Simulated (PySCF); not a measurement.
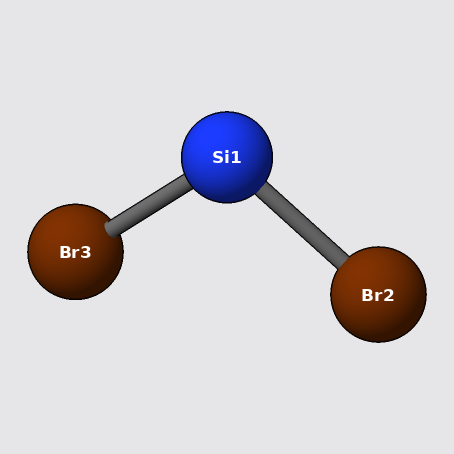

The questions are on atomic polar tensor charges. The geometry was computed by an optimisation with PBE0/def2-SVP. Method: RKS-based PBE0, Si def2-SVP, Br def2-SVP; non-relativistic; density fitting (PySCF 2.14.0).

Give the atomic polar tensor charges atom by atom.

```json
{"atom": "Si1", "value (e)": "1.03"}
{"atom": "Br2", "value (e)": "−0.51"}
{"atom": "Br3", "value (e)": "−0.51"}
```

Run time: the PySCF run behind this (3 atoms in its input) took 27 s of wall time on 2 threads of Arm Neoverse N1. The host was shared, so the time is rough.
